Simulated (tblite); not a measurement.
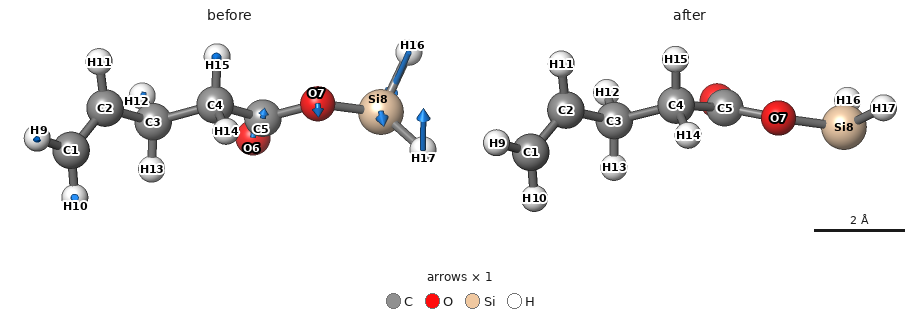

The structure of C$_{5}$H$_{9}$O$_{2}$Si (multiplicity 2) before (left) and after (right) a relaxation, at one scale. The blue arrows give the displacements, at their true length.

Style: ball-and-stick. Shown from a free direction.

Method: GFN2-xTB geometry optimisation, gas phase in tblite 0.8.0. 

Question: What changed between the two?

Answer: The energy falls by 25.0 kJ/mol in 150 geometry steps. The largest move after the best rigid fit is that of H16, 1.50 Å. Largest moves by element: H 1.50 Å, O 0.83 Å, Si 0.40 Å, C 0.24 Å. Some distances before and after: Si8–H16 1.477 → 1.446 Å, C5–O7 1.354 → 1.328 Å, C5–O6 1.231 → 1.206 Å, C2–C3 1.514 → 1.495 Å. Among the angles between lasting bonds that change: H16–Si8–H17 107.7° → 120.9°, O7–Si8–H17 108.7° → 99.5°, C5–O7–Si8 123.2° → 129.6°. Among other motions, groups turn about O7–Si8 by about 90°, C4–C5 by about 25°. The run took 1.8 s on 1 thread of Arm Neoverse N1, with other jobs on the host.
